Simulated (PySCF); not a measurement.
# CH10Si3: excited-state calculation

CH10Si3, SMILES C[SiH]([SiH3])[SiH3], computed with TDDFT PBE0/def2-SVPD, vertical, gas phase, core orbitals frozen in the response (PySCF 2.14.0).

The geometry comes from this level: GFN2-xTB.

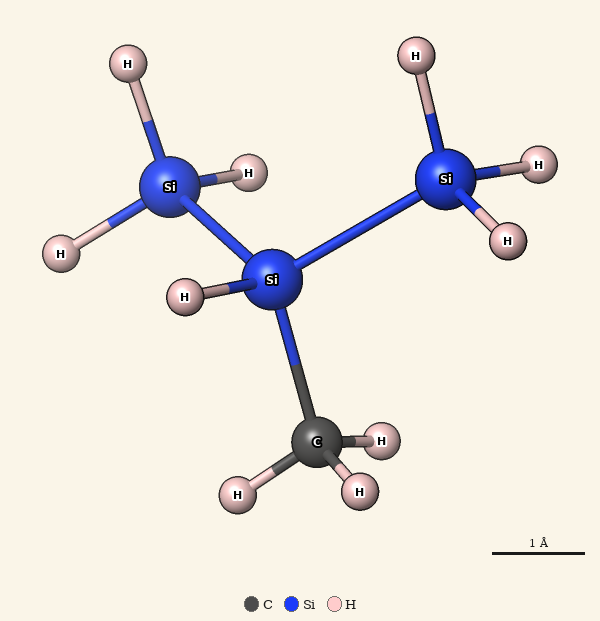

The structure as given in the input (ball-and-stick view, seen at a tilt). Bond lengths as drawn: C–H 1.09 Å, C–Si 1.91 Å, H–Si 1.47 to 1.48 Å and Si–Si 2.32 Å.

### Summary

- outcome: converged
- total energy: −911.869847 hartree
- HOMO: −8.09 eV
- LUMO: −0.45 eV
- dipole moment: 0.84 D
- mean polarisability: 103.03 a.u.
- lowest singlet excitation: 6.63 eV
- hardware: 1 CPU thread, shared host
- wall time: 16 s
- peak memory: 0.73 GiB

### Input
```
{"job": {"kind": "uv", "xc": "PBE0", "basis": "def2-SVPD", "nstates": 6, "ntriplets": 2}, "charge": 0, "multiplicity": 1}
C      0.112239     1.768188    -0.822475
Si    -0.081161     0.269941     0.347524
Si    -1.981319    -0.916746    -0.268498
Si     1.916590    -0.915287     0.373131
H     -0.776904     2.392674    -0.818709
H      0.952163     2.394884    -0.535180
H      0.280956     1.446787    -1.847094
H     -0.301912     0.870776     1.683609
H     -3.218108    -0.129704    -0.281559
H     -1.858567    -1.482788    -1.615820
H     -2.223374    -2.046521     0.632723
H      1.851428    -2.046830     1.301649
H      3.088133    -0.125777     0.764905
H      2.239157    -1.480070    -0.941350
```

The first line tells a small driver script what to run in PySCF; the rest is the geometry in Å.

Launched with:
```bash
OMP_NUM_THREADS=1 python <driver script> task.json out
```

### The program's output
```
coarse grid: 12160 points
cycle   1  E = -911.7338615868  dE = -2.209e-01  |g| = 2.964e-01  |ddm| = 4.139e+00
cycle   2  E = -911.7259114560  dE =  7.950e-03  |g| = 3.363e-01  |ddm| = 7.518e-01
cycle   3  E = -911.7577803919  dE = -3.187e-02  |g| = 2.566e-02  |ddm| = 3.987e-01
cycle   4  E = -911.7579987374  dE = -2.183e-04  |g| = 8.435e-03  |ddm| = 6.532e-02
cycle   5  E = -911.7580303415  dE = -3.160e-05  |g| = 1.432e-03  |ddm| = 2.174e-02
cycle   6  E = -911.7580310640  dE = -7.225e-07  |g| = 4.224e-04  |ddm| = 4.458e-03
final grid: 100712 points
cycle   7  E = -911.8698415164  dE = -1.242e-05  |g| = 4.486e-03  |ddm| = 5.145e-02
cycle   8  E = -911.8698383675  dE =  3.149e-06  |g| = 5.575e-03  |ddm| = 1.089e-02
cycle   9  E = -911.8698468557  dE = -8.488e-06  |g| = 1.693e-04  |ddm| = 5.932e-03
cycle  10  E = -911.8698468675  dE = -1.178e-08  |g| = 4.896e-05  |ddm| = 4.526e-04
cycle  11  E = -911.8698468685  dE = -1.059e-09  |g| = 6.862e-06  |ddm| = 1.224e-04
cycle  12  E = -911.8698468685  dE = -1.955e-11  |g| = 2.103e-06  |ddm| = 1.849e-05
```

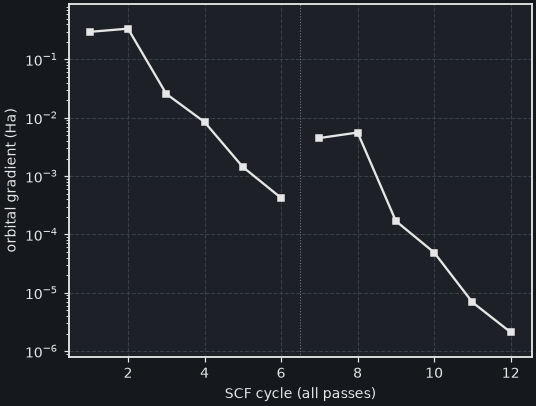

Convergence of the self-consistent field: orbital gradient against the SCF cycle. The dotted line marks the change from a coarse to the final integration grid. The first 6 cycles use a coarse grid, the final grid takes over at cycle 7, and the field converges after 12 cycles in all.

```
converged SCF energy = -911.8698468685

Static polarisability (au): isotropic 103.028, principal 86.882 101.293 120.908

Singlet excitations
state   eV       nm        f      main configurations
  1   6.6292    187.0   0.14706   H->L 0.77, H->L+1 0.17
  2   6.8392    181.3   0.11000   H->L+1 0.78, H->L 0.15
  3   6.9142    179.3   0.00524   H-1->L 0.95
  4   7.2228    171.7   0.02114   H-1->L+1 0.66, H-2->L 0.21, H->L+2 0.10
  5   7.3275    169.2   0.02167   H-2->L 0.48, H->L+2 0.41
  6   7.5020    165.3   0.00509   H->L+3 0.90

Triplet excitations (Tamm-Dancoff, eV): 5.6339 6.1600
```

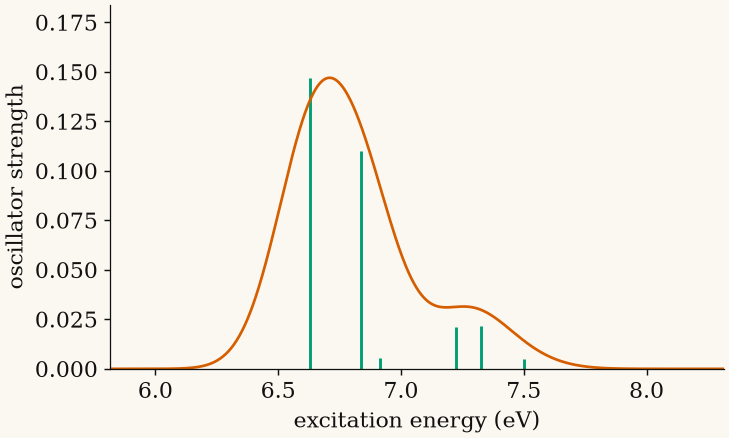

Computed excitations as sticks (degenerate states added up, dark ones marked on the axis), with a Gaussian envelope of 0.35 eV full width at half maximum, scaled to the tallest. Of the 6 states the lowest lies at 6.63 eV (f = 0.147); the strongest line is at 6.63 eV, or 187 nm (f = 0.147).

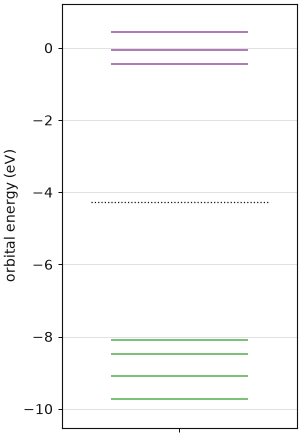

Orbital energies near the frontier; the dotted line parts filled from empty levels, and levels within 0.02 eV of each other stand side by side. Highest filled −8.09 eV, lowest empty −0.45 eV, 7.64 eV apart.

Hardware used: one thread of Intel Xeon Platinum 8488C. The machine was shared with other jobs.
